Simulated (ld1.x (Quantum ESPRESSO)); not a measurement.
# Pseudopotential generation for gold: TM, PBE

Do these settings give a usable potential? It is generated, then checked for transferability, scattering, ghosts and hardness.

Program: ld1.x (Quantum ESPRESSO) 7.5. Reference atom: PBE, scalar-relativistic, spherical and spin-unpolarised. All values are calculated.

### Step 1. Settings

The settings as typed:

* element: gold (Au, Z = 79)
* type: norm-conserving Troullier–Martins (Kleinman–Bylander form)
* frozen core: [Xe] 4f14
* valence charge: 11
* reference configuration: 5d10 6s1 6p0
* partial waves: 6s (bound): rc 2.20 bohr; 6p (bound, empty): rc 1.25 bohr; 5d (bound): rc 2.30 bohr
* local potential: the d channel
* core correction: Bessel-smoothed model core, default radius (core density twice the valence density)

The nodes and maxima of the atom's own shells, from an earlier all-electron run, set the scale for the radii.

All-electron outer shells of the reference configuration (PBE, scalar-relativistic, ld1.x):

```
shell  level (eV)  outermost node (bohr)  outermost maximum (bohr)
   4f      -81.12                      –                      0.37
   5p      -59.78                   0.52                      0.96
   5d       -6.88                   0.56                      1.21
   6s       -5.76                   1.11                      2.32
   6p       -0.77                   1.32                      3.64
```

### Step 2. Generation

Au.in

```
 &input
   title='Au', zed=79., rel=1, dft='PBE', iswitch=3,
   config='[Xe] 4f14 5d10 6s1 6p0',
   nld=3, rlderiv=2.50, eminld=-3.0, emaxld=5.0, deld=0.02
 /
 &inputp
   pseudotype=2, tm=.true., lloc=2,
   nlcc=.true., new_core_ps=.true.,
   file_pseudopw='Au.UPF', file_wfcaegen='ae.wfc', file_wfcncgen='nc.wfc', file_beta='beta', file_chi='chi'
 /
3
6S  1  0   1.00   0.00  2.20  2.20  0.0
6P  2  1   0.00   0.00  1.25  1.25  0.0
5D  3  2  10.00   0.00  2.30  2.30  0.0
 &test
   configts(1)='5d10 6s1 6p0'
 /
```

Started as:

```
ld1.x < Au.in > Au.out
```

Output in Au.out (without the banner and most projector matrices):

```text
     Program LD1 v.7.5
     --------------------------- All-electron run ----------------------------

     Au
     scalar relativistic calculation

     atomic number is 79.00
     dft =PBE   lsd =0 sic =0 latt =0  beta=0.20 tr2=1.0E-14
     Exchange-correlation= PBE
                           (   1   4   3   4   0   0   0)
     mesh =1279 r(mesh) = 100.03820 a.u. xmin = -7.00 dx = 0.01250
     1 Ry =  13.60569312 eV, c = 137.03599908

     n l     nl                  e(Ry)          e(Ha)          e(eV)
     1 0     1S 1( 2.00)     -5937.8510     -2968.9255    -80788.5789
     2 0     2S 1( 2.00)     -1047.6448      -523.8224    -14253.9334
     2 1     2P 1( 6.00)      -905.5357      -452.7678    -12320.4405
     3 0     3S 1( 2.00)      -247.2699      -123.6349     -3364.2783
     3 1     3P 1( 6.00)      -206.0597      -103.0298     -2803.5848
     4 0     4S 1( 2.00)       -53.6700       -26.8350      -730.2170
     4 1     4P 1( 6.00)       -40.1602       -20.0801      -546.4072
     3 2     3D 1(10.00)      -162.0868       -81.0434     -2205.3027
     5 0     5S 1( 2.00)        -7.9649        -3.9825      -108.3683
     5 1     5P 1( 6.00)        -4.3939        -2.1969       -59.7817
     4 2     4D 1(10.00)       -23.9531       -11.9765      -325.8979
     4 3     4F 1(14.00)        -5.9624        -2.9812       -81.1221
     5 2     5D 1(10.00)        -0.5054        -0.2527        -6.8769
     6 0     6S 1( 1.00)        -0.4235        -0.2117        -5.7619
     6 1     6P 1( 0.00)        -0.0566        -0.0283        -0.7702

     final scf error:  3.7E-15 reached in  36 iterations

     Etot =  -38023.750736 Ry,  -19011.875368 Ha, -517339.483893 eV

     Ekin =   42555.914499 Ry,   21277.957249 Ha,  579002.713236 eV
     Encl =  -94627.523971 Ry,  -47313.761986 Ha,-1287473.052139 eV
     Eh   =   14772.435361 Ry,    7386.217681 Ha,  200989.222207 eV
     Exc  =    -724.576625 Ry,    -362.288312 Ha,   -9858.367198 eV

     normalization and overlap integrals

     s(1S/1S) =  1.000000  <r> =   0.0169  <r2> =    0.0004  r(max) =   0.0104
     s(2S/2S) =  1.000000  <r> =   0.0711  <r2> =    0.0060  r(max) =   0.0604
     s(2P/2P) =  1.000000  <r> =   0.0642  <r2> =    0.0050  r(max) =   0.0501
     s(3S/3S) =  1.000000  <r> =   0.1838  <r2> =    0.0386  r(max) =   0.1704
     s(3P/3P) =  1.000000  <r> =   0.1851  <r2> =    0.0397  r(max) =   0.1683
     s(4S/4S) =  1.000000  <r> =   0.4070  <r2> =    0.1869  r(max) =   0.3841
     s(4P/4P) =  1.000000  <r> =   0.4335  <r2> =    0.2136  r(max) =   0.4038
     s(3D/3D) =  1.000000  <r> =   0.1677  <r2> =    0.0329  r(max) =   0.1378
     s(5S/5S) =  1.000000  <r> =   0.9270  <r2> =    0.9644  r(max) =   0.8441
     s(5P/5P) =  1.000000  <r> =   1.0731  <r2> =    1.3040  r(max) =   0.9565
     s(4D/4D) =  1.000000  <r> =   0.4584  <r2> =    0.2428  r(max) =   0.4088
     s(4F/4F) =  1.000000  <r> =   0.4987  <r2> =    0.3015  r(max) =   0.3746
     s(5D/5D) =  1.000000  <r> =   1.6193  <r2> =    3.1846  r(max) =   1.2129
     s(6S/6S) =  1.000000  <r> =   2.8675  <r2> =    9.5123  r(max) =   2.3234
     s(6P/6P) =  1.000000  <r> =   5.0740  <r2> =   31.4105  r(max) =   3.6439

     ------------------------ End of All-electron run ------------------------

     --------------------- Generating NC pseudopotential ---------------------

      Generating local pot.: lloc=2, matching radius rcloc =   2.3000

      Computing core charge for nlcc:

       r > 1.02 : true rho core
      Core charge pseudized with two Bessel functions
      Integrated core pseudo-charge :  19.42

      Wfc   6S  rcut= 2.183  Using Troullier-Martins method

      Wfc   6P  rcut= 1.259  Using Troullier-Martins method

     ------------------- End of pseudopotential generation -------------------

     [... the all-electron block is printed once more ...]


     Computing logarithmic derivative in   2.48885

       Warning: n=2, l=1 expected 0 nodes, found 1
       Setting wfc to zero for this iteration
       (This warning will only be printed once per wavefunction)

     Computing logarithmic derivative in   2.48885
     Computing the partial wave expansion
     R is outside the sphere for l=    0 j= 0.00
     R is outside the sphere for l=    1 j= 0.00
       no projector for channel:   2

     ---------------------- Testing the pseudopotential ----------------------

     Au
     scalar relativistic calculation

     atomic number is 79.00   valence charge is 11.00
     dft =PBE   lsd =0 sic =0 latt =0  beta=0.20 tr2=1.0E-14
     mesh =1279 r(mesh) = 100.03820 xmin = -7.00 dx = 0.01250

     n l     nl             e AE (Ry)        e PS (Ry)    De AE-PS (Ry)
     3 2     5D   1(10.00)       -0.50544       -0.50544        0.00000
     1 0     6S   1( 1.00)       -0.42349       -0.42350        0.00000
     2 1     6P   1( 0.00)       -0.05661       -0.05661        0.00000

     eps = 3.0E-15  iter = 12

     Etot =  -38023.750736 Ry,  -19011.875368 Ha, -517339.483893 eV
     Etotps =  -112.865234 Ry,     -56.432617 Ha,   -1535.609733 eV

     Ekin =      48.310106 Ry,      24.155053 Ha,     657.292472 eV
     Encl =    -165.012587 Ry,     -82.506293 Ha,   -2245.110619 eV
     Ehrt =      63.822560 Ry,      31.911280 Ha,     868.350159 eV
     Ecxc =     -60.526850 Ry,     -30.263425 Ha,    -823.509744 eV
     (Ecc =     -45.374293 Ry,     -22.687146 Ha,    -617.348703 eV)
     Epseu=       0.541538 Ry,       0.270769 Ha,       7.367999 eV

     ---------------------- End of pseudopotential test ----------------------
```

Run time: 1.9 s. Hardware: 1 thread of Neoverse-V2, shared host. This counts the later configuration tests of the new file too.

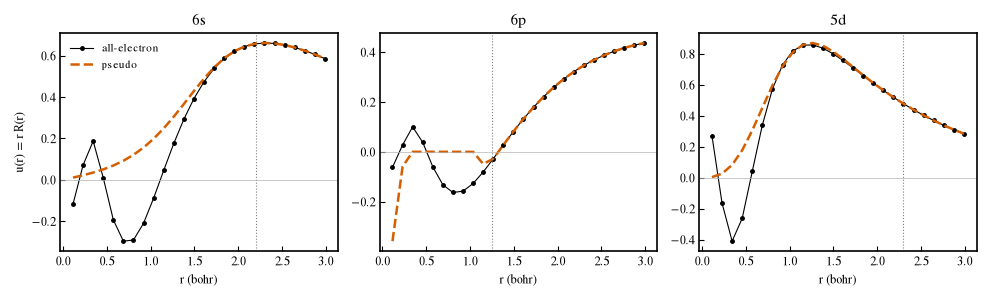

All-electron and pseudo partial waves (6s, 6p, 5d), with the matching radii dotted. The curves join 26 sampled radii, too few to resolve the innermost nodes.

(Continued in part 2 of 2.)
